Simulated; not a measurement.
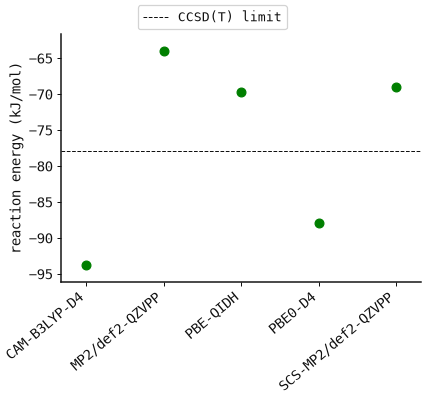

Electronic reaction energy of CH₅F₂GeN (C[NH][GeH]([F])[F]) + H ([H]) [doublet] → CH₄F₂GeN (C[NH][Ge]([F])[F]) [doublet] + H₂ ([H][H]) (SMILES in brackets) at several levels (functionals in def2-TZVPP unless a basis is named), isolated molecules at PBE0-D4 triple-zeta geometries, minima by their frequencies, no zero-point or thermal terms. The line is frozen-core CCSD(T) at the basis limit (MP2 extrapolated from triple and quadruple zeta, plus CCSD(T) less MP2 in a smaller set). PBE-QIDH holds a correlation term that converges slowly with the basis, so part of the distance to the limit is basis error. No dispersion term is added to PBE-QIDH. The distance of MP2/def2-QZVPP and SCS-MP2/def2-QZVPP to the limit includes basis error.

**What do zero-point energy and temperature add?**

Zero-point change 2.9 kJ/mol; at 298.15 K and 1 bar the CCSD(T) limit plus thermal terms gives an enthalpy of reaction of −72.9 and a free energy of −78.4 kJ/mol (harmonic PBE0-D4 modes, ideal gas).

**Give the values.**

```csv
level,kJ/mol,less CCSD(T) limit
CAM-B3LYP-D4,−93.7,−15.9
MP2/def2-QZVPP,−64.0,13.8
PBE-QIDH,−69.7,8.2
PBE0-D4,−88.0,−10.1
SCS-MP2/def2-QZVPP,−69.0,8.9
CCSD(T) limit,−77.9,0.0
```

Known limits of this run: no scalar relativity up to krypton; outer-core shells are correlated without core-valence functions, which makes the correlated values less sure; one conformer of each flexible molecule.
